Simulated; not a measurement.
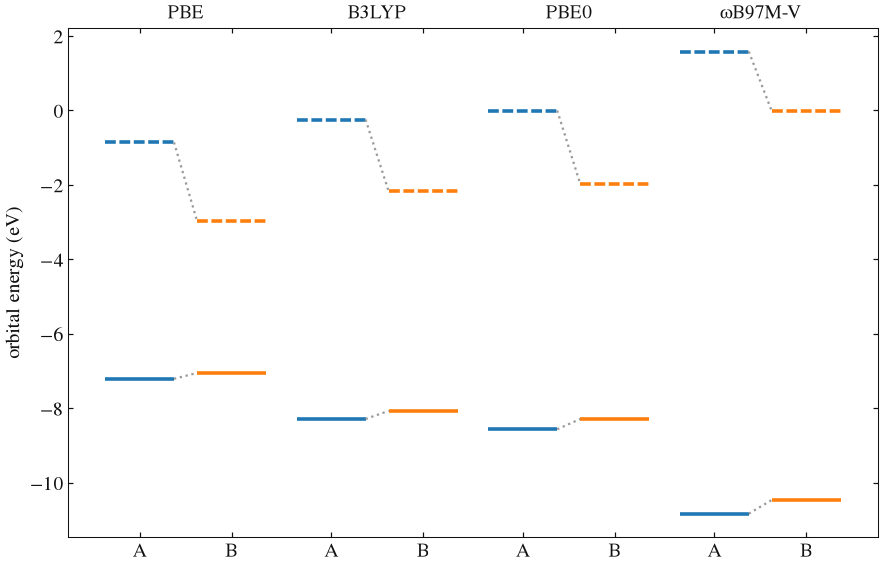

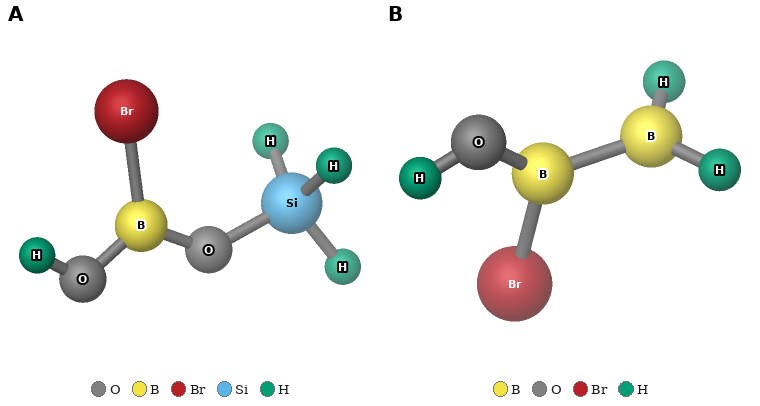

One change: A, BSiH₄O₂Br (SMILES OB(Br)O[SiH3]), becomes B, B₂H₃OBr (SMILES BB(O)Br). SiH₃O (bound through O) on B is replaced by BH₂. HOMO (solid) and LUMO (dashed) computed in def2-TZVPP at PBE0-D4/def2-TZVP geometries, both minima by their frequencies, gas phase. Empty levels above zero depend strongly on the basis.

### What does the change do to HOMO and LUMO?

PBE: the HOMO rises by 0.16 eV, the LUMO falls by 2.11 eV, and the separation goes from 6.35 to 4.09 eV. B3LYP: the HOMO rises by 0.22 eV, the LUMO falls by 1.92 eV, and the separation goes from 8.04 to 5.90 eV. PBE0: the HOMO rises by 0.27 eV, the LUMO falls by 1.97 eV, and the separation goes from 8.56 to 6.32 eV. ωB97M-V: the HOMO rises by 0.37 eV, the LUMO falls by 1.60 eV, and the separation goes from 12.41 to 10.44 eV.

### Do the functionals agree on the effect?

They agree on the direction for both levels; the HOMO shift lies between 0.16 and 0.37 eV and the LUMO shift between −2.11 and −1.60 eV, while the separations themselves differ by up to 6.4 eV between functionals.

Known limits of this run: one conformer of each flexible molecule.
